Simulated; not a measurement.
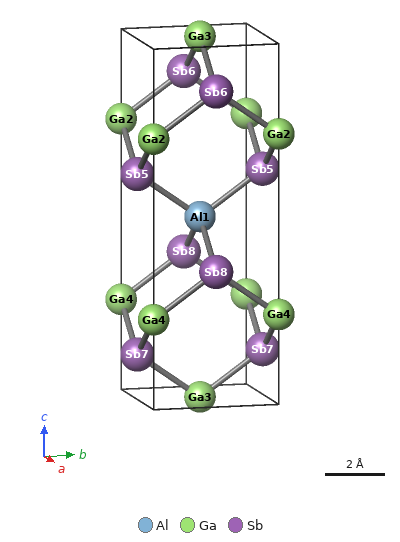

Fig. 1: The input geometry (ball-and-stick view of the cell of the calculation, seen slightly off an axis; atoms are numbered from 1 in the order of the input). An atom can appear more than once, as a periodic image.

## AlGa₃Sb₄: band-structure calculation

AlGa₃Sb₄ (8 atoms in the cell), computed with DFT PBE, scalar-relativistic, plane waves, PAW, no spin polarisation.

The structure was made by a generator, so it may or may not be a known phase. Figures and captions count atoms from 1; the log counts them from 0 in places.

Input file
```yaml
crystal:
  lattice:
    - [4.3982795198, 0.0, 0.0]
    - [0.0, 4.3982795198, 0.0]
    - [0.0, 0.0, 12.4213570383]
  atoms:
    - { symbol: Al, position: [0.5, 0.5, 0.5] }
    - { symbol: Ga, position: [0.0, 0.0, 0.7504348244] }
    - { symbol: Ga, position: [0.5, 0.5, 0.0] }
    - { symbol: Ga, position: [0.0, 0.0, 0.2495651756] }
    - { symbol: Sb, position: [0.5, 0.0, 0.6252059507] }
    - { symbol: Sb, position: [0.0, 0.5, 0.8751933612] }
    - { symbol: Sb, position: [0.5, 0.0, 0.1248066388] }
    - { symbol: Sb, position: [0.0, 0.5, 0.3747940493] }
basis:
  ecutwfc: 420
kpoints:
  mp_grid: { grid: [8, 8, 4] }
  band_path:
    path:
      - [[0.0, 0.0, 0.0], [0.0, 0.5, 0.0], [0.5, 0.5, 0.0], [0.0, 0.0, 0.0], [0.0, 0.0, 0.5], [0.0, 0.5, 0.5], [0.5, 0.5, 0.5], [0.0, 0.0, 0.5]]
      - [[0.0, 0.5, 0.0], [0.0, 0.5, 0.5]]
      - [[0.5, 0.5, 0.0], [0.5, 0.5, 0.5]]
    npoints: 14
hamiltonian:
  xc: pbe
scf:
  occupations: { method: gaussian, width: 0.1 }
  n_extra_bands: 20
output:
  forces: true
  stress: true
  eigenvalues: true
  populations: true
  dos: { projected: true, de: 0.02, nscf_kmesh: { grid: [10, 10, 5] } }
  bader: true
  write_density: true
  write_potential: true
  elf: true
  volumetric_format: npy
```

Run as:
```bash
dft run input.yaml --threads 1 --pin off --max-ram 2560MiB --backend cpu --events-out ev --progress --plain --runs-dir out
```

Log
```
scf.n_extra_bands = 20 over 51 filled bands (N_el = 102.0): the run solves 71 bands
Engine: dft, x86_64-unknown-linux-gnu
Pseudopotentials: kind: paw
Pseudopotential: Al, paw, valence charge 3, recommended cutoff 420 eV (normal), Al.paw
Pseudopotential: Ga, paw, valence charge 13, recommended cutoff 420 eV (normal), Ga.paw
Pseudopotential: Sb, paw, valence charge 15, recommended cutoff 420 eV (normal), Sb.paw
Functional definition: PBE
  parameter kappa = 0.804
  parameter beta = 0.06672455060314922
  exchange = pbe_x(kappa = kappa, mu = beta*pi^2/3)
  correlation = pbe_c(beta = beta)
Crystal: 8 atoms, lattice volume = 240.289 Å³
Basis set: ecut = 420 eV, 4737 PW (Γ), exchange–correlation on 60×60×180 points (8 copies of the dense FFT grid, shifted against one another)
Bands: 71, of which v1, the nominal top of the filled ones, is band 51 counted from 1 (50 counted from 0)
Symmetry: 8 space group operations
Space group: P-4m2 (ITA 115), of the structure as read, at distance tolerance 6.2e-5 Å
k-points: 45 of 256 (time reversal used)
Non-local potential: Al, projectors of the file, l = 0: 2, l = 1: 2, l = 2: 1
Non-local potential: Ga, projectors of the file, l = 0: 2, l = 1: 2, l = 2: 3, l = 3: 1
Non-local potential: Sb, projectors of the file, l = 0: 2, l = 1: 2, l = 2: 2, l = 3: 2
PAW form: soft (Blöchl's): semilocal exchange-correlation on the pseudo side does not see the compensation charge
PAW one-centre angular grid: Al, 110 points (default); XC on 64 Gauss nodes
PAW one-centre angular grid: Ga, 590 points (default); XC on 64 Gauss nodes
PAW one-centre angular grid: Sb, 590 points (default); XC on 64 Gauss nodes
Initial density: superposition of atomic densities (neutral atoms: chi_scale 0, normalization atom), corrected by the library's trained network
Initial wavefunctions: pseudopotential atomic-orbital guess
Functional: x = pbe(κ = 0.804, μ = 0.2195149727645171), c = pbe(β = 0.06672455060314922)
SCF iter   1: F=—  HF=-37825.842893 eV  |F-HF|=—  |Δ(HF+E_count)|=         —  Δρ=1.42e-3  dr2=9.78e-3  ethr=1.77e-3  ⟨swp⟩=6.6  Hψ=13322  notcnv=0  defer=138
preconditioner: auto → Resta (q_TF=auto, 2.365 Å⁻¹)  ε∞=2.7  [insulator: Δε(μ)=0.285 eV  Ē_g=14.331 eV  σ=0.100 eV  W_gap=0.61  n_scr=56 (ndim 8)  ℏωp=18.9 eV  f_vac=0.081  D(μ)=0.16/eV (n_scr^D=0)  ε∞_Penn≈2.7]
SCF iter   2: F=—  HF=-37825.836865 eV  |F-HF|=—  |Δ(HF+E_count)|=   6.03e-3  Δρ=8.79e-4  dr2=3.62e-3  ethr=9.59e-6  ⟨swp⟩=2.1  Hψ=5180  notcnv=0  defer=161
SCF iter   3: F=—  HF=-37825.836637 eV  |F-HF|=—  |Δ(HF+E_count)|=   2.28e-4  Δρ=4.05e-4  dr2=6.41e-4  ethr=3.55e-6  ⟨swp⟩=2.0  Hψ=3955  notcnv=0  defer=161
SCF iter   4: F=—  HF=-37825.836725 eV  |F-HF|=—  |Δ(HF+E_count)|=   8.78e-5  Δρ=1.66e-4  dr2=1.10e-4  ethr=6.29e-7  ⟨swp⟩=2.0  Hψ=3955  notcnv=0  defer=161
SCF iter   5: F=—  HF=-37825.836751 eV  |F-HF|=—  |Δ(HF+E_count)|=   2.57e-5  Δρ=7.89e-5  dr2=2.10e-5  ethr=1.08e-7  ⟨swp⟩=2.0  Hψ=4405  notcnv=0  defer=161
SCF iter   6: F=—  HF=-37825.836752 eV  |F-HF|=—  |Δ(HF+E_count)|=   1.53e-6  Δρ=3.47e-5  dr2=1.11e-5  ethr=2.06e-8  ⟨swp⟩=2.0  Hψ=3956  notcnv=0  defer=161
SCF iter   7: F=—  HF=-37825.836751 eV  |F-HF|=—  |Δ(HF+E_count)|=   9.79e-7  Δρ=1.19e-5  dr2=6.13e-7  ethr=1.09e-8  ⟨swp⟩=2.0  Hψ=3956  notcnv=0  defer=161
SCF iter   8: F=-37825.836752 eV  HF=-37825.836752 eV  |F-HF|=1.82e-8  |Δ(HF+E_count)|=   1.19e-6  Δρ=4.75e-6  dr2=5.69e-8  ethr=9.80e-11  ⟨swp⟩=16.4  Hψ=24457  notcnv=0
SCF 1 converged in 8 iterations: F = -37825.836752 eV  dr2 = 5.69e-8
  greatest PAW one-centre occupation: 0.995 electrons in one spin orbital (limit 2), on the Sb atom at site 5 (counted from 0), in its partial waves of l = 2
NSCF: frozen V_eff on 129 k-points
NSCF: frozen V_eff on 63 k-points
SCF converged after 8 iterations
Free energy (F): -37825.836752 eV
Harris-Foulkes:  -37825.836752 eV  (|F-HF|=1.82e-8)
Internal energy: -37825.835983 eV  (E = F + TS)
E sigma→0 (E₀):  -37825.836368 eV
Entropy (-TS):   -0.000769 eV (-0.096 meV/atom)
Fermi energy:    6.846717 eV
--- Per-component energies (eV) ---
  E_band       = -1044.588002
  E_kinetic    = 1194.783748
  E_local      = -14658.123018  (includes V_loc(G=0)·N_el)
  E_nonlocal   = 2735.228202
  E_hartree    = 6744.694989
  E_xc         = -797.537514
  E_vxc        = -583.644005  (∫ρ·V_xc dr)
  E_paw        = -24738.937588  (= ΣΔE_a)
  E_vpaw       = -3222.218244  (= ΣTr[D̂ρ^β])
  E_aug_tail   = -0.000367  (compensation charges beyond the density's cutoff)
  E_ewald      = -8305.944437
  E_smearing   = -0.000769  (= −TS)
  E_closure    = 0.000000  (closes the sum)
  Σ components = -37825.836752   (vs F -37825.836752, Δ=0.00e0)
--- Forces (eV/Å), atoms counted from 1 ---
  atom   1  Al    -0.00000000     0.00000000     0.00000000
  atom   2  Ga    -0.00000000     0.00000000     0.00062408
  atom   3  Ga    -0.00000000     0.00000000     0.00000000
  atom   4  Ga    -0.00000000     0.00000000    -0.00062408
  atom   5  Sb     0.00000000     0.00000000    -0.00042247
  atom   6  Sb     0.00000000     0.00000000    -0.00011580
  atom   7  Sb     0.00000000     0.00000000     0.00011580
  atom   8  Sb     0.00000000     0.00000000     0.00042247
  max |Σ_I F_I| component: 3.90e-18 eV/Å
--- Stress (GPa, compression-positive) ---
        0.000147       0.000000      -0.000000
        0.000000       0.000147       0.000000
       -0.000000       0.000000       0.000421
  P = ⅓ Tr σ = 0.0002 GPa (0.002 kbar)
--- Band table (eV; the first three rows and the last of 45) ---
  k-point 0: bands = ["-21.8346", "-21.8335", "-21.8320", "-21.8320", "-21.8295", "-21.8295", "-21.8186", "-21.8179", "-21.8165", "-21.8152", "-21.7352", "-21.7352", "-21.7347", "-21.7339", "-21.7147", "-21.7147", "-21.7086", "-21.7075", "-21.7050", "-21.7046", "-8.0991", "-8.0910", "-8.0688", "-8.0643", "-8.0643", "-8.0608", "-8.0608", "-8.0438", "-8.0438", "-8.0355", "-8.0341", "-8.0274", "-8.0273", "-8.0198", "-8.0138", "-4.2312", "-3.5152", "-3.3755", "-2.0520", "0.4747", "2.7691", "3.1629", "4.4418", "4.4418", "5.2475", "5.2475", "5.3126", "5.3126", "6.7710", "6.7758", "6.7758", "6.8308", "7.8510", "8.0062", "8.1803", "8.3610", "9.4955", "9.5492", "9.6453", "9.6458", "9.6458", "12.0732", "12.0732", "12.2828", "12.2828", "12.6776", "13.0571", "13.2493", "14.8128", "15.1727", "15.2334"]
  k-point 1: bands = ["-21.8346", "-21.8335", "-21.8320", "-21.8320", "-21.8295", "-21.8295", "-21.8186", "-21.8179", "-21.8165", "-21.8152", "-21.7352", "-21.7352", "-21.7347", "-21.7339", "-21.7147", "-21.7147", "-21.7086", "-21.7075", "-21.7050", "-21.7046", "-8.0992", "-8.0909", "-8.0689", "-8.0643", "-8.0643", "-8.0608", "-8.0608", "-8.0438", "-8.0438", "-8.0354", "-8.0341", "-8.0274", "-8.0273", "-8.0198", "-8.0137", "-4.1862", "-3.7722", "-3.0456", "-2.2248", "0.7073", "2.1008", "3.8884", "4.4960", "4.4960", "4.9227", "4.9227", "5.7102", "5.7102", "5.8403", "6.5946", "6.5946", "7.6268", "7.8408", "7.9923", "8.2716", "8.5841", "9.1245", "9.4922", "9.5667", "9.8936", "9.8936", "11.2993", "11.2993", "12.9183", "12.9973", "13.0931", "13.0931", "13.9035", "14.4718", "14.7200", "14.8222"]
  k-point 2: bands = ["-21.8347", "-21.8335", "-21.8320", "-21.8320", "-21.8295", "-21.8295", "-21.8186", "-21.8179", "-21.8165", "-21.8152", "-21.7352", "-21.7352", "-21.7347", "-21.7339", "-21.7147", "-21.7147", "-21.7086", "-21.7075", "-21.7050", "-21.7046", "-8.0993", "-8.0907", "-8.0690", "-8.0644", "-8.0644", "-8.0607", "-8.0607", "-8.0438", "-8.0438", "-8.0354", "-8.0342", "-8.0274", "-8.0273", "-8.0198", "-8.0137", "-4.0993", "-3.9501", "-2.6638", "-2.5657", "1.1325", "1.5093", "4.6405", "4.6405", "4.6478", "4.6763", "4.6763", "5.0501", "6.1240", "6.1240", "6.2329", "6.2329", "7.7195", "7.8641", "8.2824", "8.6152", "8.6507", "8.8766", "9.3000", "9.3102", "10.4353", "10.4353", "10.5809", "10.5809", "13.3963", "13.4996", "13.7326", "13.7790", "13.9024", "13.9024", "14.1114", "14.1114"]
  k-point 44: bands = ["-21.8341", "-21.8334", "-21.8305", "-21.8298", "-21.8281", "-21.8281", "-21.8178", "-21.8178", "-21.8156", "-21.8156", "-21.7377", "-21.7348", "-21.7293", "-21.7293", "-21.7182", "-21.7137", "-21.7097", "-21.7097", "-21.7014", "-21.7014", "-8.1015", "-8.1015", "-8.0805", "-8.0805", "-8.0501", "-8.0495", "-8.0450", "-8.0450", "-8.0398", "-8.0363", "-8.0317", "-8.0314", "-8.0299", "-8.0200", "-8.0155", "-2.0560", "-2.0560", "-2.0236", "-2.0236", "0.3204", "0.3214", "0.3268", "1.2763", "4.0048", "4.0354", "4.0572", "4.0705", "4.1679", "4.1679", "4.1736", "4.1736", "8.5890", "8.7836", "8.8006", "8.9034", "8.9034", "9.1160", "9.1160", "9.1653", "13.4833", "13.4929", "13.4929", "13.6344", "13.7218", "13.7218", "13.7281", "13.7610", "15.5762", "16.4484", "16.4492", "16.5020"]
--- Löwdin populations: 8 sites ---
  site symbol       q [e]
     0     Al      2.9938
     1     Ga     13.2730
     2     Ga     13.2856
     3     Ga     13.2730
     4     Sb     14.8277
     5     Sb     14.6727
     6     Sb     14.6727
     7     Sb     14.8277
  spilling = 0.001702 (of n_electrons = 102.000000)
--- Bader charges: 8 sites ---
  site symbol  charge [e]  shift [e]
     0     Al      1.6228     0.0029
     1     Ga      0.3332     0.0005
     2     Ga      0.3242     0.0005
     3     Ga      0.3332     0.0005
     4     Sb     -0.9841     0.0012
     5     Sb     -0.3226     0.0005
     6     Sb     -0.3226     0.0005
     7     Sb     -0.9841     0.0012
  estimated error of the sums over rays = 4.7e-4 e
```

File bader_charges.tsv
```
# site	symbol	x_ang	y_ang	z_ang	partial_charge_e	electrons	volume_ang3	relative_density_drop	shared_charge_e	partial_wave_shift_e
# quadrature_error_electrons = 4.7e-4
0	Al	2.1991	2.1991	6.2107	1.62279	11.37721	12.06	-	1.62279	0.00288
1	Ga	0.0000	0.0000	9.3214	0.33316	30.66684	22.10	-	0.33316	0.00047
2	Ga	2.1991	2.1991	0.0000	0.32422	30.67578	22.20	-	0.32422	0.00049
3	Ga	0.0000	0.0000	3.0999	0.33317	30.66683	22.10	-	0.33317	0.00047
4	Sb	2.1991	0.0000	7.7659	-0.98412	51.98412	43.15	-	-0.98412	0.00120
5	Sb	0.0000	2.1991	10.8711	-0.32256	51.32256	37.76	-	-0.32256	0.00048
6	Sb	2.1991	0.0000	1.5503	-0.32256	51.32256	37.76	-	-0.32256	0.00048
7	Sb	0.0000	2.1991	4.6555	-0.98410	51.98410	43.15	-	-0.98410	0.00120
```

File populations.tsv
```
# site	symbol	l	j	q
# orbitals = lowdin
# n_electrons = 102.000000
# spilling = 0.001702
0	Al	0_3S	-	1.031773
0	Al	1_3P	-	1.962011
1	Ga	0_4S	-	1.253554
1	Ga	1_4P	-	2.028217
1	Ga	2_3D	-	9.991267
2	Ga	0_4S	-	1.254966
2	Ga	1_4P	-	2.039556
2	Ga	2_3D	-	9.991036
3	Ga	0_4S	-	1.253554
3	Ga	1_4P	-	2.028217
3	Ga	2_3D	-	9.991267
4	Sb	0_5S	-	1.446094
4	Sb	1_5P	-	3.389200
4	Sb	2_4D	-	9.992454
5	Sb	0_5S	-	1.450432
5	Sb	1_5P	-	3.229432
5	Sb	2_4D	-	9.992875
6	Sb	0_5S	-	1.450432
6	Sb	1_5P	-	3.229432
6	Sb	2_4D	-	9.992875
7	Sb	0_5S	-	1.446094
7	Sb	1_5P	-	3.389200
7	Sb	2_4D	-	9.992454
```

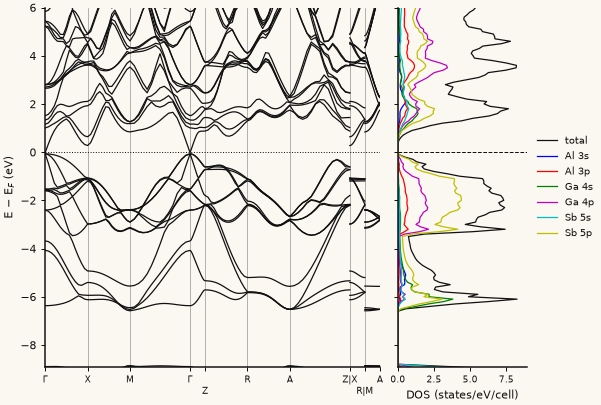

Fig. 2: Band structure along Γ–X–M–Γ–Z–R–A–Z|X–R|M–A and density of states (projected on Löwdin-orthogonalised atomic shells), with energies from the Fermi level.

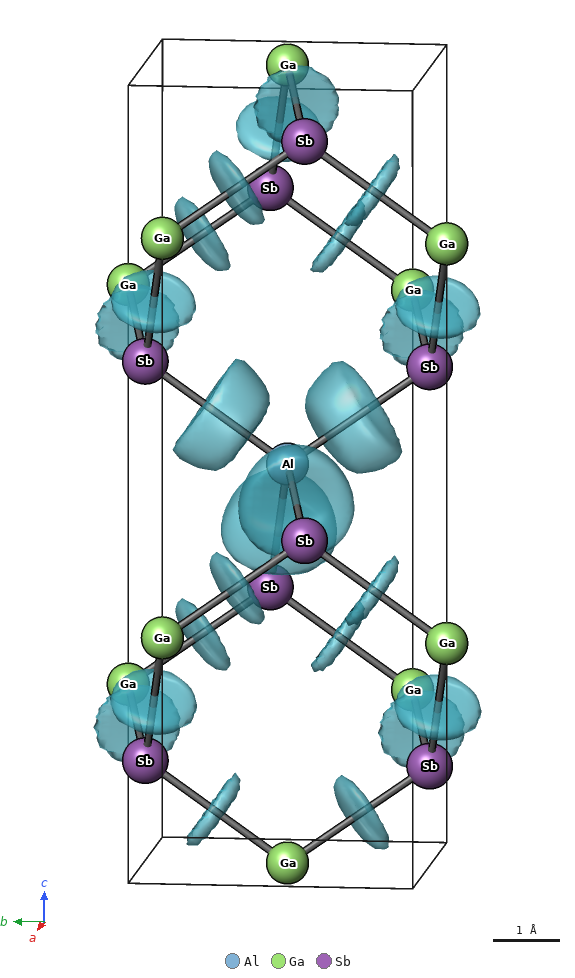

Fig. 3: Isosurface of the electron localisation function at 0.65 (cyan), seen at an oblique angle. Core shells and regions of very low density are left out. Sticks mark near contacts. The outline is the cell set on symmetry axes. Along the contacts the grid gives the following. Ga–Sb (2.69 Å): the ELF peaks at about 0.70 between the atoms (localised, shared-pair bonding). Core electrons are frozen (PAW), so the fields are smoothed inside the atomic spheres.

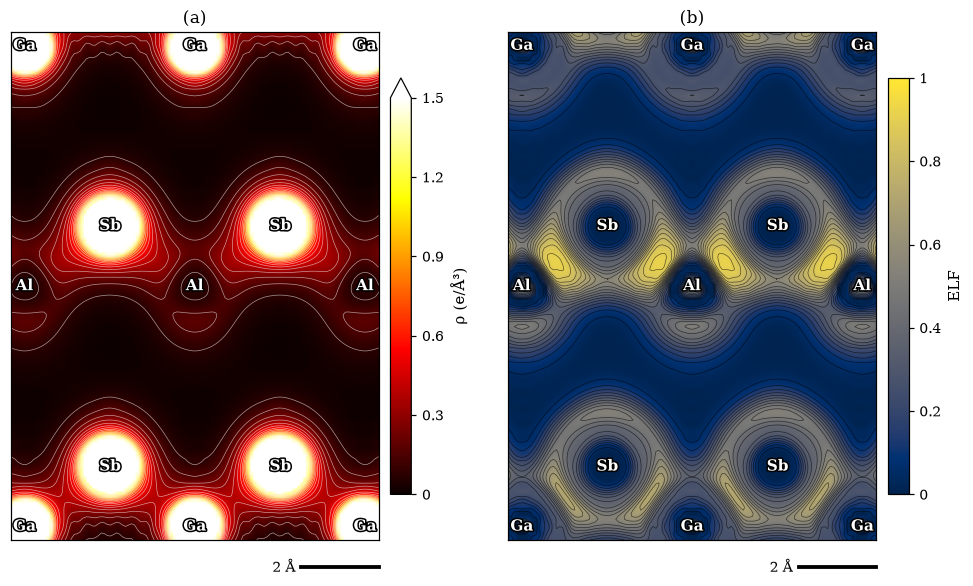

Fig. 4: (a) valence electron density; (b) ELF on the (100) plane of the conventional cell. Ga–Sb (2.69 Å): ρ is about 0.4 e/Å³ halfway; the ELF peaks at about 0.70 between the atoms, which marks a shared electron pair. Away from the nuclei the density in this plane falls to 0.009 e/Å³ at its lowest.

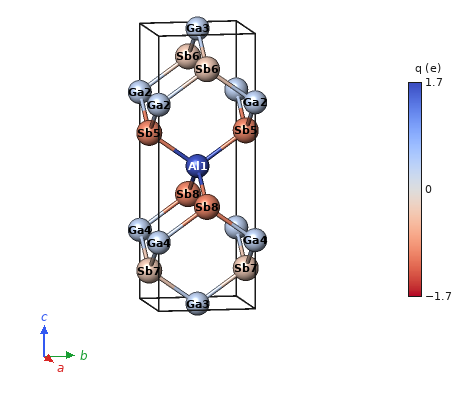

Fig. 5: Bader charges, as the colour of each atom (ball-and-stick view of the cell of the calculation, seen slightly off an axis; atoms are numbered from 1 in the order of the input). By element: Al +1.62, Ga +0.32 to +0.33 and Sb −0.98 to −0.32 e.

Results in brief

```json
{"quantity": "outcome", "value": "converged"}
{"quantity": "space group (tolerance 0.01 Å)", "value": "P-4m2 (115)"}
{"quantity": "electrons treated", "value": "102"}
{"quantity": "free energy", "value": "−37825.8368 eV"}
{"quantity": "Fermi energy", "value": "6.847 eV"}
{"quantity": "gap on the k-point mesh", "value": "0.05 eV by band count, under the smearing"}
{"quantity": "pressure", "value": "0.00 GPa"}
{"quantity": "largest force (length of the vector)", "value": "0.001 eV/Å"}
{"quantity": "hardware", "value": "1 thread of Intel Xeon @ 2.50GHz (Skylake/Cascade Lake), 32 GiB of memory available, shared host"}
{"quantity": "wall time", "value": "6.3 min"}
{"quantity": "peak memory", "value": "1.5 GiB"}
```
